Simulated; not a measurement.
# Reading g(r): B₂O₃ glass

A B₂O₃ glass at 2.01 g/cm³. 130 atoms were held at 3000 K as a melt, then quenched to 300 K at 20 K/ps, with Guillot and Sator's pair potential (2007) with the boron terms of Wang and co-workers (2018). After that the atoms were relaxed with RPBE in the fixed cell. g(r) compares the number of pairs at each distance with that of a uniform spread of atoms; distances are smeared by 0.07 Å.

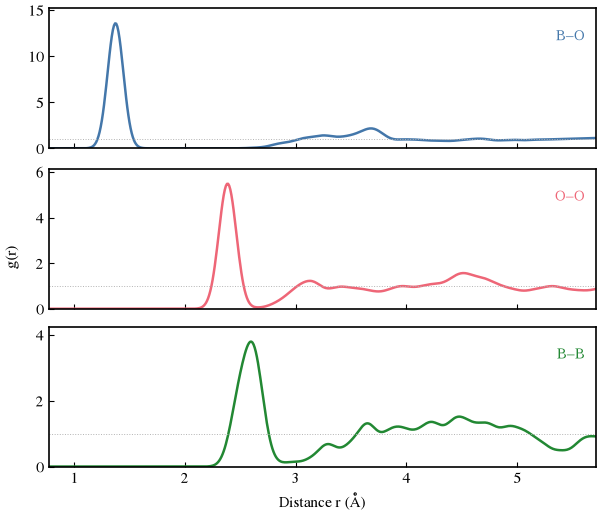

**Whose first peak comes first?** B–O, at 1.37 Å.

**How many O neighbours has a B atom, and does the number depend on a cutoff?** The B–O bonds average 1.38 Å, with a spread of 0.01 Å, and no B–O pair lies between 1.42 and 2.61 Å, so neighbours can be counted without a choice of cutoff: every B atom has three.

Values given without a source come from calculations.

Cost of the run (relaxation of atoms, RPBE, B2O3, 130 atoms, k-mesh 1×1×1, cutoff 420 eV): 5.8 min of wall time on 4 threads of Intel Xeon at 2.80GHz (Skylake/Cascade Lake), shared host.
